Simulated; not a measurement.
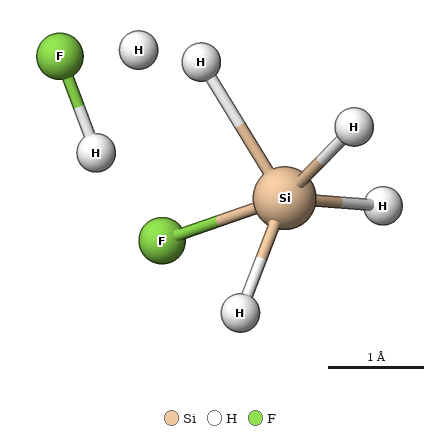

*The input geometry (ball-and-stick view, seen at a tilt).*

**Molecular dynamics of SiH6F2 (part 1 of 3)**

SiH6F2, computed with RKS PBE0-D4/def2-SVP.

It belongs to a series of runs on one base structure; here: dynamics from the highest image of the converged band.

Input
```yaml
crystal:
  periodic: [false, false, false]
  atoms:
    - { symbol: Si, position_ang: [-0.804715, -0.326774, -0.466102] }
    - { symbol: H, position_ang: [0.09534, -0.660915, 0.913263] }
    - { symbol: H, position_ang: [-1.522631, -1.544795, 0.074522] }
    - { symbol: H, position_ang: [-0.251346, -0.840811, -1.747073] }
    - { symbol: H, position_ang: [-1.888346, 0.692492, -0.434302] }
    - { symbol: H, position_ang: [1.276614, 1.06213, 0.189461] }
    - { symbol: F, position_ang: [0.397744, 1.129998, -0.608092] }
    - { symbol: H, position_ang: [0.880664, -0.154847, 1.04135] }
    - { symbol: F, position_ang: [1.816775, 0.643625, 1.037072] }
basis:
  gaussian: { orbitals: def2-SVP }
hamiltonian:
  xc: pbe0
  dispersion: d4
md:
  timestep: 0.5
  n_steps: 200
  ensemble: nve
  temperature: 100.0
  initial_velocities: maxwell_boltzmann
  seed: 7342
```

Machine: 2 threads of AMD EPYC (Zen 5), 16 GiB of memory available, shared host.

Launched with:
```bash
dft run input.yaml --threads 2 --pin off --max-ram 3072MiB --backend cpu --events-out ev --progress --plain --runs-dir out
```

Output
```
Engine: dft, x86_64-unknown-linux-gnu
Functional definition: PBE0
  parameter a = 0.25
  parameter kappa = 0.804
  parameter beta = 0.06672455060314922
  exchange = (1 - a)*pbe_x(kappa = kappa, mu = beta*pi^2/3) + a*exact_x
  correlation = pbe_c(beta = beta)
786 factors; integrals over basis functions are off by at most 4.2e-4 eV
mean field evaluation 1: about -13390.5736 eV, gradient 3.2e1 eV
mean field evaluation 2: about -13389.6630 eV, gradient 4.1e1 eV
mean field evaluation 4: about -13392.0611 eV, gradient 4.2e-1 eV
mean field evaluation 8: about -13392.0700 eV, gradient 1.8e-2 eV
mean field -13392.07001679 eV, -492.1494956460 hartree, gradient 2.3e-5 eV, S^2 0.000000; 0 other end points of the search recorded, 0 dependent functions left out
the calculation of the forces begins
reference -13392.07003904 eV, -492.1494964635 hartree; 19, 19 occupied and 57, 57 virtual orbitals, 786 factors
md step     0: t =     0.00 fs  T =   100.0 K  F+E_penalty+E_count = -13392.16076112 eV  E_kin = 0.090482 eV  conserved = -13392.07027912 eV  (23 SCF iters)
these checks for a lower state are left out or cut short: starts, cluster_reference, orbital_swaps, neighbouring_geometries, increment
786 factors; integrals over basis functions are off by at most 4.1e-4 eV
mean field evaluation 16: about -13392.0606 eV, gradient 1.1e-3 eV
mean field -13392.06878024 eV, -492.1494502036 hartree, gradient 8.0e-5 eV, S^2 0.000000; 0 other end points of the search recorded, 0 dependent functions left out
the calculation of the forces begins
reference -13392.06880249 eV, -492.1494510213 hartree; 19, 19 occupied and 57, 57 virtual orbitals, 786 factors
md step     1: t =     0.50 fs  T =    98.8 K  F+E_penalty+E_count = -13392.15963555 eV  E_kin = 0.089370 eV  conserved = -13392.07026599 eV  (25 SCF iters)
[... from here on the SCF iterations and repeated set-up lines of each step are left out, up to the last step ...]
md step     2: t =     1.00 fs  T =    95.3 K  F+E_penalty+E_count = -13392.15641887 eV  E_kin = 0.086186 eV  conserved = -13392.07023298 eV  (25 SCF iters)
md step     3: t =     1.50 fs  T =    90.0 K  F+E_penalty+E_count = -13392.15162937 eV  E_kin = 0.081444 eV  conserved = -13392.07018578 eV  (25 SCF iters)
md step     4: t =     2.00 fs  T =    83.9 K  F+E_penalty+E_count = -13392.14601042 eV  E_kin = 0.075878 eV  conserved = -13392.07013292 eV  (25 SCF iters)
md step     5: t =     2.50 fs  T =    77.7 K  F+E_penalty+E_count = -13392.14040082 eV  E_kin = 0.070318 eV  conserved = -13392.07008262 eV  (25 SCF iters)
md step     6: t =     3.00 fs  T =    72.4 K  F+E_penalty+E_count = -13392.13559430 eV  E_kin = 0.065551 eV  conserved = -13392.07004367 eV  (25 SCF iters)
md step     7: t =     3.50 fs  T =    68.7 K  F+E_penalty+E_count = -13392.13220631 eV  E_kin = 0.062185 eV  conserved = -13392.07002153 eV  (25 SCF iters)
md step     8: t =     4.00 fs  T =    66.9 K  F+E_penalty+E_count = -13392.13058288 eV  E_kin = 0.060564 eV  conserved = -13392.07001924 eV  (25 SCF iters)
md step     9: t =     4.50 fs  T =    67.1 K  F+E_penalty+E_count = -13392.13076175 eV  E_kin = 0.060727 eV  conserved = -13392.07003494 eV  (25 SCF iters)
md step    10: t =     5.00 fs  T =    69.0 K  F+E_penalty+E_count = -13392.13249879 eV  E_kin = 0.062436 eV  conserved = -13392.07006323 eV  (25 SCF iters)
md step    11: t =     5.50 fs  T =    72.1 K  F+E_penalty+E_count = -13392.13534896 eV  E_kin = 0.065252 eV  conserved = -13392.07009687 eV  (25 SCF iters)
md step    12: t =     6.00 fs  T =    75.9 K  F+E_penalty+E_count = -13392.13878142 eV  E_kin = 0.068654 eV  conserved = -13392.07012741 eV  (25 SCF iters)
md step    13: t =     6.50 fs  T =    79.8 K  F+E_penalty+E_count = -13392.14230847 eV  E_kin = 0.072160 eV  conserved = -13392.07014894 eV  (25 SCF iters)
md step    14: t =     7.00 fs  T =    83.4 K  F+E_penalty+E_count = -13392.14559463 eV  E_kin = 0.075439 eV  conserved = -13392.07015544 eV  (25 SCF iters)
md step    15: t =     7.50 fs  T =    86.6 K  F+E_penalty+E_count = -13392.14854124 eV  E_kin = 0.078396 eV  conserved = -13392.07014561 eV  (25 SCF iters)
md step    16: t =     8.00 fs  T =    89.7 K  F+E_penalty+E_count = -13392.15131984 eV  E_kin = 0.081199 eV  conserved = -13392.07012042 eV  (24 SCF iters)
md step    17: t =     8.50 fs  T =    93.1 K  F+E_penalty+E_count = -13392.15435955 eV  E_kin = 0.084276 eV  conserved = -13392.07008331 eV  (24 SCF iters)
md step    18: t =     9.00 fs  T =    97.5 K  F+E_penalty+E_count = -13392.15828774 eV  E_kin = 0.088246 eV  conserved = -13392.07004216 eV  (23 SCF iters)
md step    19: t =     9.50 fs  T =   103.7 K  F+E_penalty+E_count = -13392.16382043 eV  E_kin = 0.093815 eV  conserved = -13392.07000513 eV  (24 SCF iters)
md step    20: t =    10.00 fs  T =   112.3 K  F+E_penalty+E_count = -13392.17162412 eV  E_kin = 0.101640 eV  conserved = -13392.06998394 eV  (24 SCF iters)
md step    21: t =    10.50 fs  T =   124.0 K  F+E_penalty+E_count = -13392.18214824 eV  E_kin = 0.112158 eV  conserved = -13392.06999002 eV  (24 SCF iters)
md step    22: t =    11.00 fs  T =   138.6 K  F+E_penalty+E_count = -13392.19545930 eV  E_kin = 0.125426 eV  conserved = -13392.07003321 eV  (24 SCF iters)
md step    23: t =    11.50 fs  T =   155.8 K  F+E_penalty+E_count = -13392.21110604 eV  E_kin = 0.140988 eV  conserved = -13392.07011798 eV  (24 SCF iters)
md step    24: t =    12.00 fs  T =   174.4 K  F+E_penalty+E_count = -13392.22806991 eV  E_kin = 0.157831 eV  conserved = -13392.07023848 eV  (24 SCF iters)
md step    25: t =    12.50 fs  T =   192.9 K  F+E_penalty+E_count = -13392.24487284 eV  E_kin = 0.174500 eV  conserved = -13392.07037306 eV  (24 SCF iters)
md step    26: t =    13.00 fs  T =   209.4 K  F+E_penalty+E_count = -13392.25991720 eV  E_kin = 0.189435 eV  conserved = -13392.07048185 eV  (24 SCF iters)
md step    27: t =    13.50 fs  T =   222.8 K  F+E_penalty+E_count = -13392.27207432 eV  E_kin = 0.201560 eV  conserved = -13392.07051466 eV  (24 SCF iters)
md step    28: t =    14.00 fs  T =   233.1 K  F+E_penalty+E_count = -13392.28137906 eV  E_kin = 0.210940 eV  conserved = -13392.07043942 eV  (24 SCF iters)
md step    29: t =    14.50 fs  T =   242.2 K  F+E_penalty+E_count = -13392.28943415 eV  E_kin = 0.219160 eV  conserved = -13392.07027444 eV  (24 SCF iters)
md step    30: t =    15.00 fs  T =   253.0 K  F+E_penalty+E_count = -13392.29903994 eV  E_kin = 0.228934 eV  conserved = -13392.07010564 eV  (24 SCF iters)
md step    31: t =    15.50 fs  T =   268.4 K  F+E_penalty+E_count = -13392.31287735 eV  E_kin = 0.242831 eV  conserved = -13392.07004618 eV  (24 SCF iters)
md step    32: t =    16.00 fs  T =   289.2 K  F+E_penalty+E_count = -13392.33186128 eV  E_kin = 0.261705 eV  conserved = -13392.07015583 eV  (24 SCF iters)
md step    33: t =    16.50 fs  T =   313.8 K  F+E_penalty+E_count = -13392.35432307 eV  E_kin = 0.283937 eV  conserved = -13392.07038645 eV  (23 SCF iters)
md step    34: t =    17.00 fs  T =   338.3 K  F+E_penalty+E_count = -13392.37675078 eV  E_kin = 0.306135 eV  conserved = -13392.07061553 eV  (24 SCF iters)
md step    35: t =    17.50 fs  T =   359.1 K  F+E_penalty+E_count = -13392.39562712 eV  E_kin = 0.324899 eV  conserved = -13392.07072860 eV  (24 SCF iters)
md step    36: t =    18.00 fs  T =   374.1 K  F+E_penalty+E_count = -13392.40917171 eV  E_kin = 0.338491 eV  conserved = -13392.07068086 eV  (24 SCF iters)
md step    37: t =    18.50 fs  T =   384.1 K  F+E_penalty+E_count = -13392.41807124 eV  E_kin = 0.347571 eV  conserved = -13392.07050049 eV  (24 SCF iters)
md step    38: t =    19.00 fs  T =   392.1 K  F+E_penalty+E_count = -13392.42508398 eV  E_kin = 0.354824 eV  conserved = -13392.07025964 eV  (24 SCF iters)
md step    39: t =    19.50 fs  T =   402.2 K  F+E_penalty+E_count = -13392.43394324 eV  E_kin = 0.363904 eV  conserved = -13392.07003891 eV  (24 SCF iters)
md step    40: t =    20.00 fs  T =   418.0 K  F+E_penalty+E_count = -13392.44809398 eV  E_kin = 0.378190 eV  conserved = -13392.06990401 eV  (25 SCF iters)
md step    41: t =    20.50 fs  T =   441.8 K  F+E_penalty+E_count = -13392.46964192 eV  E_kin = 0.399746 eV  conserved = -13392.06989558 eV  (24 SCF iters)
md step    42: t =    21.00 fs  T =   473.8 K  F+E_penalty+E_count = -13392.49870241 eV  E_kin = 0.428677 eV  conserved = -13392.07002518 eV  (25 SCF iters, 3 dispersion substeps)
md step    43: t =    21.50 fs  T =   511.6 K  F+E_penalty+E_count = -13392.53321670 eV  E_kin = 0.462942 eV  conserved = -13392.07027508 eV  (24 SCF iters, 3 dispersion substeps)
md step    44: t =    22.00 fs  T =   551.1 K  F+E_penalty+E_count = -13392.56925963 eV  E_kin = 0.498663 eV  conserved = -13392.07059654 eV  (24 SCF iters, 3 dispersion substeps)
md step    45: t =    22.50 fs  T =   586.8 K  F+E_penalty+E_count = -13392.60187810 eV  E_kin = 0.530976 eV  conserved = -13392.07090229 eV  (24 SCF iters, 3 dispersion substeps)
md step    46: t =    23.00 fs  T =   613.9 K  F+E_penalty+E_count = -13392.62650027 eV  E_kin = 0.555424 eV  conserved = -13392.07107631 eV  (24 SCF iters, 3 dispersion substeps)
md step    47: t =    23.50 fs  T =   629.6 K  F+E_penalty+E_count = -13392.64072944 eV  E_kin = 0.569714 eV  conserved = -13392.07101587 eV  (24 SCF iters, 3 dispersion substeps)
md step    48: t =    24.00 fs  T =   635.6 K  F+E_penalty+E_count = -13392.64584981 eV  E_kin = 0.575146 eV  conserved = -13392.07070404 eV  (24 SCF iters, 3 dispersion substeps)
md step    49: t =    24.50 fs  T =   637.3 K  F+E_penalty+E_count = -13392.64693153 eV  E_kin = 0.576661 eV  conserved = -13392.07027072 eV  (24 SCF iters, 3 dispersion substeps)
md step    50: t =    25.00 fs  T =   641.9 K  F+E_penalty+E_count = -13392.65077217 eV  E_kin = 0.580832 eV  conserved = -13392.06994020 eV  (24 SCF iters, 3 dispersion substeps)
md step    51: t =    25.50 fs  T =   655.0 K  F+E_penalty+E_count = -13392.66251783 eV  E_kin = 0.592645 eV  conserved = -13392.06987302 eV  (24 SCF iters, 3 dispersion substeps)
md step    52: t =    26.00 fs  T =   677.7 K  F+E_penalty+E_count = -13392.68325671 eV  E_kin = 0.613204 eV  conserved = -13392.07005278 eV  (24 SCF iters, 3 dispersion substeps)
md step    53: t =    26.50 fs  T =   707.2 K  F+E_penalty+E_count = -13392.71021245 eV  E_kin = 0.639878 eV  conserved = -13392.07033433 eV  (24 SCF iters, 3 dispersion substeps)
md step    54: t =    27.00 fs  T =   738.6 K  F+E_penalty+E_count = -13392.73889474 eV  E_kin = 0.668322 eV  conserved = -13392.07057253 eV  (24 SCF iters, 3 dispersion substeps)
md step    55: t =    27.50 fs  T =   767.8 K  F+E_penalty+E_count = -13392.76537125 eV  E_kin = 0.694681 eV  conserved = -13392.07069031 eV  (23 SCF iters, 3 dispersion substeps)
md step    56: t =    28.00 fs  T =   792.3 K  F+E_penalty+E_count = -13392.78756241 eV  E_kin = 0.716888 eV  conserved = -13392.07067441 eV  (24 SCF iters, 3 dispersion substeps)
md step    57: t =    28.50 fs  T =   812.3 K  F+E_penalty+E_count = -13392.80551779 eV  E_kin = 0.734963 eV  conserved = -13392.07055456 eV  (24 SCF iters, 3 dispersion substeps)
md step    58: t =    29.00 fs  T =   829.5 K  F+E_penalty+E_count = -13392.82097735 eV  E_kin = 0.750590 eV  conserved = -13392.07038698 eV  (24 SCF iters, 3 dispersion substeps)
md step    59: t =    29.50 fs  T =   846.9 K  F+E_penalty+E_count = -13392.83648795 eV  E_kin = 0.766250 eV  conserved = -13392.07023821 eV  (25 SCF iters, 3 dispersion substeps)
md step    60: t =    30.00 fs  T =   866.7 K  F+E_penalty+E_count = -13392.85433650 eV  E_kin = 0.784166 eV  conserved = -13392.07017022 eV  (25 SCF iters, 3 dispersion substeps)
md step    61: t =    30.50 fs  T =   890.1 K  F+E_penalty+E_count = -13392.87557193 eV  E_kin = 0.805349 eV  conserved = -13392.07022337 eV  (24 SCF iters, 3 dispersion substeps)
md step    62: t =    31.00 fs  T =   916.2 K  F+E_penalty+E_count = -13392.89939443 eV  E_kin = 0.828996 eV  conserved = -13392.07039798 eV  (24 SCF iters, 3 dispersion substeps)
md step    63: t =    31.50 fs  T =   942.2 K  F+E_penalty+E_count = -13392.92319069 eV  E_kin = 0.852550 eV  conserved = -13392.07064084 eV  (23 SCF iters, 3 dispersion substeps)
md step    64: t =    32.00 fs  T =   964.4 K  F+E_penalty+E_count = -13392.94342794 eV  E_kin = 0.872587 eV  conserved = -13392.07084085 eV  (24 SCF iters, 3 dispersion substeps)
md step    65: t =    32.50 fs  T =   979.7 K  F+E_penalty+E_count = -13392.95736816 eV  E_kin = 0.886494 eV  conserved = -13392.07087449 eV  (24 SCF iters, 3 dispersion substeps)
md step    66: t =    33.00 fs  T =   988.3 K  F+E_penalty+E_count = -13392.96490064 eV  E_kin = 0.894210 eV  conserved = -13392.07069107 eV  (24 SCF iters, 3 dispersion substeps)
md step    67: t =    33.50 fs  T =   993.3 K  F+E_penalty+E_count = -13392.96918159 eV  E_kin = 0.898794 eV  conserved = -13392.07038725 eV  (24 SCF iters, 3 dispersion substeps)
md step    68: t =    34.00 fs  T =  1000.1 K  F+E_penalty+E_count = -13392.97510059 eV  E_kin = 0.904945 eV  conserved = -13392.07015560 eV  (24 SCF iters, 3 dispersion substeps)
md step    69: t =    34.50 fs  T =  1012.7 K  F+E_penalty+E_count = -13392.98641301 eV  E_kin = 0.916295 eV  conserved = -13392.07011769 eV  (24 SCF iters, 3 dispersion substeps)
md step    70: t =    35.00 fs  T =  1031.9 K  F+E_penalty+E_count = -13393.00389547 eV  E_kin = 0.933657 eV  conserved = -13392.07023881 eV  (24 SCF iters, 3 dispersion substeps)
md step    71: t =    35.50 fs  T =  1055.8 K  F+E_penalty+E_count = -13393.02572964 eV  E_kin = 0.955306 eV  conserved = -13392.07042389 eV  (24 SCF iters, 3 dispersion substeps)
md step    72: t =    36.00 fs  T =  1081.2 K  F+E_penalty+E_count = -13393.04887562 eV  E_kin = 0.978254 eV  conserved = -13392.07062179 eV  (24 SCF iters, 3 dispersion substeps)
md step    73: t =    36.50 fs  T =  1104.3 K  F+E_penalty+E_count = -13393.07000191 eV  E_kin = 0.999206 eV  conserved = -13392.07079585 eV  (24 SCF iters, 3 dispersion substeps)
md step    74: t =    37.00 fs  T =  1122.1 K  F+E_penalty+E_count = -13393.08619145 eV  E_kin = 1.015309 eV  conserved = -13392.07088287 eV  (23 SCF iters, 3 dispersion substeps)
md step    75: t =    37.50 fs  T =  1132.9 K  F+E_penalty+E_count = -13393.09592097 eV  E_kin = 1.025088 eV  conserved = -13392.07083280 eV  (24 SCF iters, 3 dispersion substeps)
md step    76: t =    38.00 fs  T =  1137.4 K  F+E_penalty+E_count = -13393.09978057 eV  E_kin = 1.029115 eV  conserved = -13392.07066605 eV  (24 SCF iters, 3 dispersion substeps)
md step    77: t =    38.50 fs  T =  1138.0 K  F+E_penalty+E_count = -13393.10016620 eV  E_kin = 1.029700 eV  conserved = -13392.07046607 eV  (27 SCF iters, 3 dispersion substeps)
md step    78: t =    39.00 fs  T =  1138.0 K  F+E_penalty+E_count = -13393.10002980 eV  E_kin = 1.029703 eV  conserved = -13392.07032631 eV  (23 SCF iters, 3 dispersion substeps)
md step    79: t =    39.50 fs  T =  1139.6 K  F+E_penalty+E_count = -13393.10145189 eV  E_kin = 1.031150 eV  conserved = -13392.07030221 eV  (27 SCF iters, 3 dispersion substeps)
md step    80: t =    40.00 fs  T =  1143.2 K  F+E_penalty+E_count = -13393.10479037 eV  E_kin = 1.034403 eV  conserved = -13392.07038695 eV  (27 SCF iters, 3 dispersion substeps)
md step    81: t =    40.50 fs  T =  1147.5 K  F+E_penalty+E_count = -13393.10879943 eV  E_kin = 1.038286 eV  conserved = -13392.07051363 eV  (26 SCF iters, 3 dispersion substeps)
md step    82: t =    41.00 fs  T =  1150.6 K  F+E_penalty+E_count = -13393.11166871 eV  E_kin = 1.041080 eV  conserved = -13392.07058892 eV  (27 SCF iters, 3 dispersion substeps)
md step    83: t =    41.50 fs  T =  1151.5 K  F+E_penalty+E_count = -13393.11241883 eV  E_kin = 1.041859 eV  conserved = -13392.07055958 eV  (27 SCF iters, 3 dispersion substeps)
md step    84: t =    42.00 fs  T =  1150.7 K  F+E_penalty+E_count = -13393.11165384 eV  E_kin = 1.041189 eV  conserved = -13392.07046525 eV  (27 SCF iters, 3 dispersion substeps)
md step    85: t =    42.50 fs  T =  1150.0 K  F+E_penalty+E_count = -13393.11094825 eV  E_kin = 1.040544 eV  conserved = -13392.07040451 eV  (28 SCF iters, 3 dispersion substeps)
md step    86: t =    43.00 fs  T =  1150.5 K  F+E_penalty+E_count = -13393.11144106 eV  E_kin = 1.041028 eV  conserved = -13392.07041298 eV  (27 SCF iters, 3 dispersion substeps)
md step    87: t =    43.50 fs  T =  1152.6 K  F+E_penalty+E_count = -13393.11329231 eV  E_kin = 1.042870 eV  conserved = -13392.07042226 eV  (27 SCF iters, 3 dispersion substeps)
md step    88: t =    44.00 fs  T =  1156.2 K  F+E_penalty+E_count = -13393.11653606 eV  E_kin = 1.046153 eV  conserved = -13392.07038305 eV  (26 SCF iters, 3 dispersion substeps)
md step    89: t =    44.50 fs  T =  1161.9 K  F+E_penalty+E_count = -13393.12167831 eV  E_kin = 1.051310 eV  conserved = -13392.07036798 eV  (27 SCF iters, 3 dispersion substeps)
md step    90: t =    45.00 fs  T =  1169.6 K  F+E_penalty+E_count = -13393.12871391 eV  E_kin = 1.058247 eV  conserved = -13392.07046739 eV  (27 SCF iters, 3 dispersion substeps)
md step    91: t =    45.50 fs  T =  1177.4 K  F+E_penalty+E_count = -13393.13596382 eV  E_kin = 1.065329 eV  conserved = -13392.07063528 eV  (27 SCF iters, 3 dispersion substeps)
md step    92: t =    46.00 fs  T =  1182.6 K  F+E_penalty+E_count = -13393.14078535 eV  E_kin = 1.070059 eV  conserved = -13392.07072637 eV  (26 SCF iters, 3 dispersion substeps)
md step    93: t =    46.50 fs  T =  1183.7 K  F+E_penalty+E_count = -13393.14166995 eV  E_kin = 1.071012 eV  conserved = -13392.07065779 eV  (27 SCF iters, 3 dispersion substeps)
md step    94: t =    47.00 fs  T =  1181.5 K  F+E_penalty+E_count = -13393.13949464 eV  E_kin = 1.069016 eV  conserved = -13392.07047829 eV  (27 SCF iters, 3 dispersion substeps)
md step    95: t =    47.50 fs  T =  1178.7 K  F+E_penalty+E_count = -13393.13684786 eV  E_kin = 1.066537 eV  conserved = -13392.07031093 eV  (27 SCF iters, 3 dispersion substeps)
md step    96: t =    48.00 fs  T =  1178.1 K  F+E_penalty+E_count = -13393.13622708 eV  E_kin = 1.065973 eV  conserved = -13392.07025407 eV  (22 SCF iters, 3 dispersion substeps)
md step    97: t =    48.50 fs  T =  1180.6 K  F+E_penalty+E_count = -13393.13854479 eV  E_kin = 1.068218 eV  conserved = -13392.07032629 eV  (27 SCF iters, 3 dispersion substeps)
md step    98: t =    49.00 fs  T =  1185.2 K  F+E_penalty+E_count = -13393.14283536 eV  E_kin = 1.072374 eV  conserved = -13392.07046156 eV  (28 SCF iters, 3 dispersion substeps)
md step    99: t =    49.50 fs  T =  1189.9 K  F+E_penalty+E_count = -13393.14722557 eV  E_kin = 1.076667 eV  conserved = -13392.07055860 eV  (27 SCF iters, 3 dispersion substeps)
md step   100: t =    50.00 fs  T =  1193.4 K  F+E_penalty+E_count = -13393.15041787 eV  E_kin = 1.079855 eV  conserved = -13392.07056296 eV  (27 SCF iters, 3 dispersion substeps)
md step   101: t =    50.50 fs  T =  1195.8 K  F+E_penalty+E_count = -13393.15246317 eV  E_kin = 1.081940 eV  conserved = -13392.07052308 eV  (27 SCF iters, 3 dispersion substeps)
md step   102: t =    51.00 fs  T =  1197.5 K  F+E_penalty+E_count = -13393.15407975 eV  E_kin = 1.083550 eV  conserved = -13392.07052939 eV  (27 SCF iters, 3 dispersion substeps)
md step   103: t =    51.50 fs  T =  1198.9 K  F+E_penalty+E_count = -13393.15540784 eV  E_kin = 1.084829 eV  conserved = -13392.07057878 eV  (24 SCF iters, 3 dispersion substeps)
md step   104: t =    52.00 fs  T =  1199.7 K  F+E_penalty+E_count = -13393.15605393 eV  E_kin = 1.085494 eV  conserved = -13392.07056038 eV  (24 SCF iters, 3 dispersion substeps)
md step   105: t =    52.50 fs  T =  1200.3 K  F+E_penalty+E_count = -13393.15651654 eV  E_kin = 1.086076 eV  conserved = -13392.07044047 eV  (23 SCF iters, 3 dispersion substeps)
md step   106: t =    53.00 fs  T =  1202.6 K  F+E_penalty+E_count = -13393.15850900 eV  E_kin = 1.088140 eV  conserved = -13392.07036863 eV  (24 SCF iters, 3 dispersion substeps)
```

The PBE0-D4/def2-SVP dynamics run behind this (9 atoms in its input) took 79 s on 2 threads of AMD EPYC 9R45 (Zen 5). The machine was shared, so the time is rough. The program was a development build.
